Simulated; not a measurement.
# Rock-salt LiH, size series (216 atoms) under strain: runs compared

How stiff is rock-salt LiH, size series (216 atoms), and how do its levels respond to strain?

Computed with an electronic-structure code: Kohn-Sham DFT, PBE, PAW (set soft_2), plane waves.

### 1. The cell as built

The cell holds 216 atoms: 108 Li and 108 H. Its edges and angles: a = 12.249 Å, b = 12.249 Å, c = 12.249 Å, α = 90.0°, β = 90.0°, γ = 90.0°. It derives from LiH (rock-salt), repeated 3×3×3. Rock-salt LiH (a = 4.083 Å), 3 x 3 x 3 conventional cells; ideal positions.

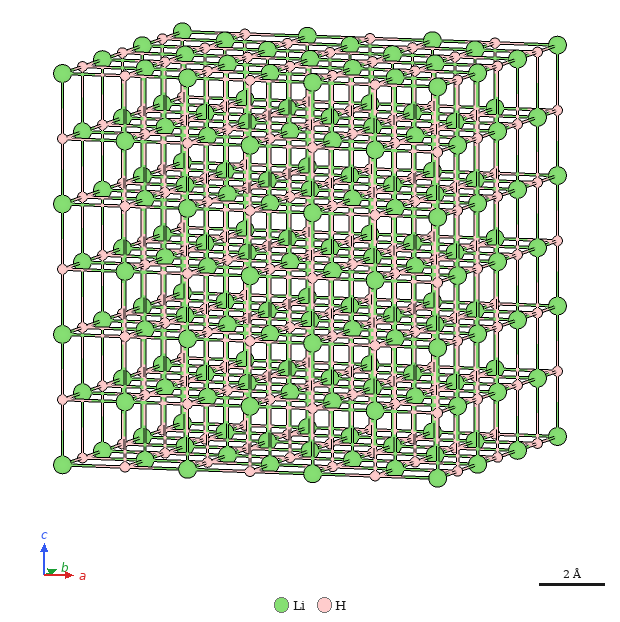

The cell as built. Some periodic images of atoms are drawn too.

Limits known from the start: Sampling is at Γ alone.

### 2. The reference run

The reference is a single point at the end of the relaxation.

Every strained cell starts from the geometry of this run, and its atoms are relaxed with the cell held.

Its input, with most atom lines left out:

```yaml
crystal:
  lattice:
    - [12.08089, 0.0, 0.0]
    - [0.0, 12.08089, 0.0]
    - [0.0, 0.0, 12.08089]
  atoms:
    - { symbol: Li, position: [0.0, 1.0, 0.0] }
    - { symbol: H, position: [0.16667, 1.0, 0.0] }
    - { symbol: Li, position: [0.0, 0.16667, 0.16667] }
    - { symbol: H, position: [0.16667, 0.16667, 0.16667] }
    - { symbol: Li, position: [0.16667, 1.0, 0.16667] }
    - { symbol: H, position: [1.0, 1.0, 0.16667] }
    - { symbol: Li, position: [0.16667, 0.16667, 0.0] }
    [... atom lines 8 to 216 left out ...]
kpoints:
  mp_grid: { grid: [1, 1, 1] }
hamiltonian:
  xc: pbe
scf:
  occupations: { method: fixed }
output:
  forces: true
  stress: true
  populations: intrinsic
  dos:
    method: { smearing: { sigma: 0.1 } }
    de: 0.1
    projected: { site_lists: { H: [H], Li: [Li] } }
  eigenvalues: true
  write_density: true
  write_potential: true
  volumetric_format: npy
  elf: true
```

| Quantity | Value |
| --- | --- |
| free energy per atom | -110.6848 eV/atom |
| r.m.s. force component | 0 eV/Å |
| pressure | -0.03342 GPa |

Filled and empty levels are parted by 2.98 eV at Γ alone; the mesh holds the band edges only if they fold onto it, so the gap at this level can be narrower or closed, while semilocal functionals tend to narrow gaps against experiment.

### 3. The runs

Each row is one run, on 4 threads of Arm Neoverse N1, shared host. The free energy is the program's total, comparable only between runs with the same functional, potentials and atoms.

| run | atoms | outcome | ionic steps, all passes | free energy (eV) | time | host memory (GiB) |
| --- | --- | --- | --- | --- | --- | --- |
| Single point at the start | 216 | converged | - | -23907.562 | 21 s | 1.9 |
| Cell and atoms relaxed | 216 | converged | 4 | -23907.918 | 73 s | 1.9 |
| Single point at the relaxed geometry | 216 | converged | - | -23907.918 | 51 s | 2.1 |
| Volume -3 % | 216 | converged | 1 | -23907.739 | 42 s | 2.0 |
| Volume +3 % | 216 | converged | 1 | -23907.734 | 46 s | 2.2 |
| Volume -6 % | 216 | converged | 1 | -23907.156 | 40 s | 2.0 |
| Volume +6 % | 216 | converged | 1 | -23907.234 | 46 s | 2.2 |
| Volume -10 % | 216 | converged | 1 | -23905.649 | 39 s | 1.9 |
| Stretched by 1 % along x | 216 | converged | 1 | -23907.870 | 45 s | 2.1 |
| Compressed by 1 % along x | 216 | converged | 1 | -23907.875 | 42 s | 2.0 |
| Sheared by 2 % in xy | 216 | converged | 1 | -23907.813 | 44 s | 2.1 |

In some runs the program notes that positions were snapped to a detected symmetry and the SCF threshold is loose for the stress.

### 4. Pressure against volume

Atoms are relaxed at each volume, in the scaled cell.

| volume change (%) | volume (Å³/atom) | energy change (meV/atom) | pressure (GPa) | largest move on relaxing (Å) | bonds | gap (eV) |
| --- | --- | --- | --- | --- | --- | --- |
| -10 | 7.347 | 10.50 | 4.49 | 0.00 | 648 | 2.89 |
| -6 | 7.673 | 3.53 | 2.44 | 0.00 | 648 | 2.93 |
| -3 | 7.918 | 0.83 | 1.12 | 0.00 | 648 | 2.95 |
| +0 | 8.163 | 0.00 | -0.03 | - | 648 | 2.98 |
| +3 | 8.408 | 0.85 | -1.05 | 0.00 | 648 | 3.00 |
| +6 | 8.653 | 3.17 | -1.94 | 0.00 | 648 | 3.02 |

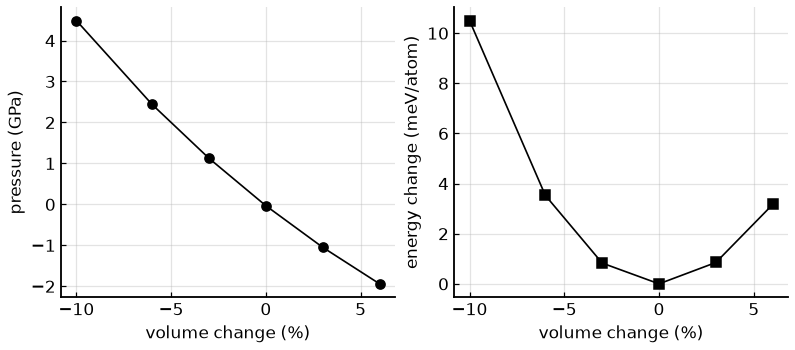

Pressure and energy against volume.

### 5. Uniaxial strain and shear

Stress (GPa, compression positive) less that of the relaxed cell, atoms relaxed:

| strain | xx | yy | zz | xy | energy change (meV/atom) |
| --- | --- | --- | --- | --- | --- |
| stretched by 1 % along x | -0.756 | -0.143 | -0.143 | 0.000 | 0.22 |
| compressed by 1 % along x | 0.825 | 0.149 | 0.149 | 0.000 | 0.20 |
| sheared by 2 % in xy | 0.013 | 0.013 | -0.017 | -0.928 | 0.49 |

### 6. Outcome

The bulk modulus, from the slope of pressure against ln V over the three points nearest the relaxed volume, is 36.2 GPa; a quadratic over all points gives a pressure derivative of about 3.5. The gap goes from 2.89 eV at the smallest volume to 3.02 eV at the largest, +0.8 eV per unit of ln V by a straight line, on the run's k-points. In the Cartesian axes of the cell, finite differences give C11 = 79.0, C12 = 14.6, C13 = 14.6 and C66 = 46.4 GPa (the shear of 2 % is the engineering strain, εxy = 0.01). The mean of C11, C12 and C13, which equals the bulk modulus in a cubic or isotropic solid, is 36.1 GPa: it agrees with the bulk modulus within 10 %.

Caveats: Strains are finite and relaxations stop at the force tolerance of the input, which can leave moduli too stiff; they are those of a static cell at zero temperature. Volumes are changed with the cell's shape held, so in an anisotropic solid the modulus lies over the one under free hydrostatic load. The program notes that the SCF threshold of the relaxations is loose for the stress.

The DFT runs together took 8.2 min of wall time.

[Logs are printed without paths, hosts, clocks, repeated set-up lines and the standing remarks that a program may print on its own settings, such as how far it seeks lower states.]

[Hosts, paths, dates, database ids (printed as entryN), source tags and the programs' standing remarks are cut or masked in the printed files.]
